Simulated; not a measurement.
# 1T-CdF₂ 5 layers: how its atoms lie

1T-CdF₂ 5 layers; a = 3.537 Å in the plane. This is the relaxed structure, by PBE with D3(BJ) dispersion.

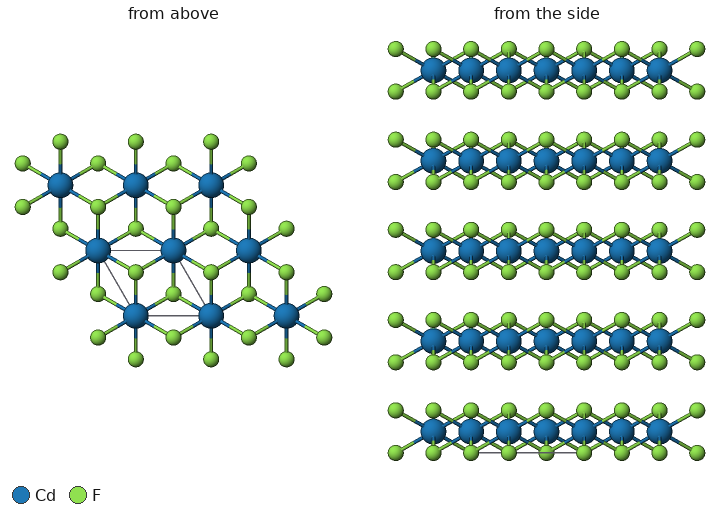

Five layers lie on one another. The gap between them, from the highest nuclei of one to the lowest of the next, measures 2.24 or 2.26 Å, and no bonds cross it. The closest atoms on its two sides are 3.04 Å apart. Around each Cd lie six F, 2.27–2.28 Å away.

The run (cell relaxation, PBE-D3(BJ), CdF2, 15 atoms, k-mesh 12×12×1, cutoff 420 eV) took 14 min on 4 threads of Arm Neoverse V1, shared host.
